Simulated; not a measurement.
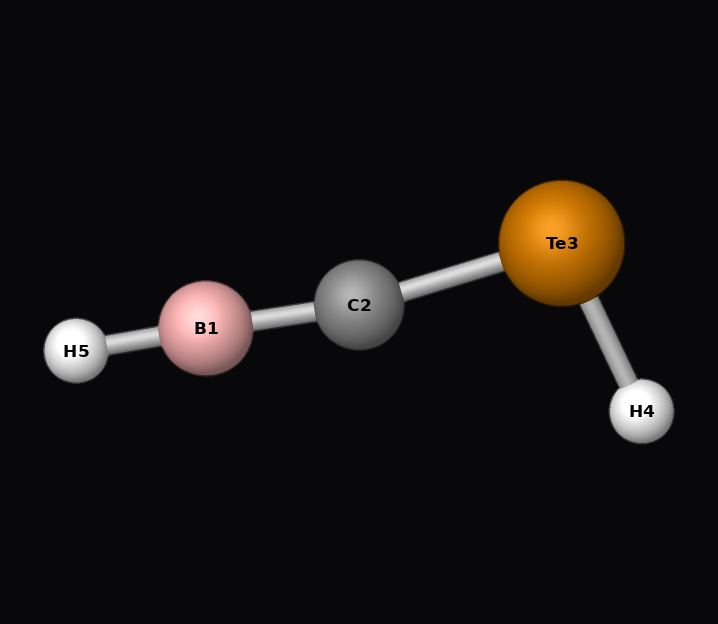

The questions are on Mulliken charges. Charge +1, singlet. Computed geometry: PBE-D4/def2-SVP optimisation. No frequency run is at hand to confirm it as a minimum. Method: RKS PBE-D4/def2-SVP, core potentials on Te.

Give the Mulliken charges atom by atom.

| atom | value (e) |
| --- | --- |
| B1 | 0.08 |
| C2 | −0.05 |
| Te3 | 0.72 |
| H4 | 0.11 |
| H5 | 0.16 |

Mulliken values depend strongly on the basis set and can even reverse the polarity of a bond.

A run of the calculation behind this (5 atoms in its input) needed 33 s (wall time) on 2 threads of Arm Neoverse V2. The host was shared, and the program was a development build.
